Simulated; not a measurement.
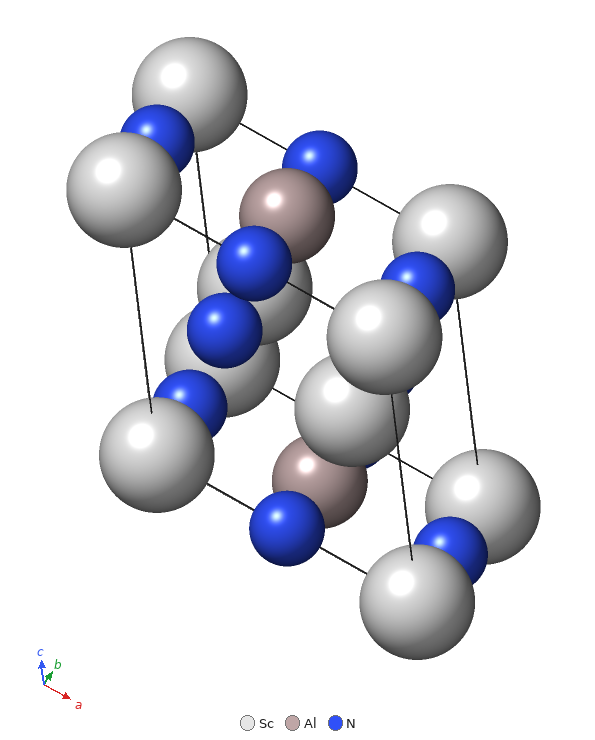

Spheres-only representation of a periodic structure, projected slightly off an axis. The lines enclose the cell (the run's own, in a reduced setting); boundary atoms appear with their images.

```yaml
crystal:
  lattice:
    - [4.44812, 0.00000, 0.00000]
    - [0.00000, 4.44812, 0.00000]
    - [-2.22406, -2.22406, 4.38297]
  atoms:
    - { symbol: Sc, position: [0.25000, 0.75000, 0.50000] }
    - { symbol: Sc, position: [0.75000, 0.25000, 0.50000] }
    - { symbol: Sc, position: [0.00000, 0.00000, 0.00000] }
    - { symbol: Al, position: [0.50000, 0.50000, 0.00000] }
    - { symbol: N, position: [0.50000, 0.00000, 0.00000] }
    - { symbol: N, position: [0.73961, 0.73961, 0.47922] }
    - { symbol: N, position: [0.00000, 0.50000, 0.00000] }
    - { symbol: N, position: [0.26039, 0.26039, 0.52078] }
```

Computed with DFT PBE, scalar-relativistic, plane waves, PAW. Settings: an energy cutoff of 420 eV, k-points about 0.17 Å⁻¹ apart, Gaussian smearing of 0.02 eV, no spin polarisation.

> State the Bader charges by element.

Sc +1.82 e; Al +2.39 e; N -2.00 to -1.93 e.

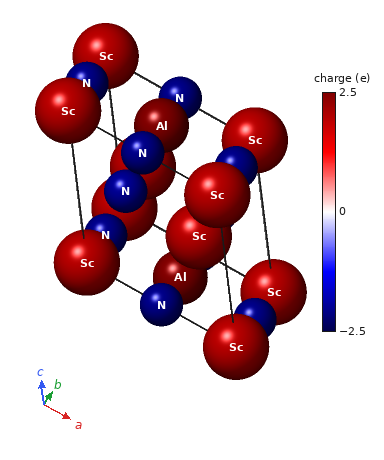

The atoms coloured by those charges.

The initial geometry was a structure type filled with these elements by a generator (whether the compound takes this form wasn't checked). Earlier steps of the study may have refined or changed the cell and positions. It went into a calculation with the program.

The PBE single point behind this (8 atoms in its input) took 3.4 min of wall time on one thread of Intel Xeon at 2.7 GHz, with a peak memory of 1.3 GiB. Command: `dft run input.yaml --threads 1 --pin off --max-ram 2560MiB --backend cpu --events-out ev --progress --plain --runs-dir out`. The host was shared, so the time is rough. The program was a development build.
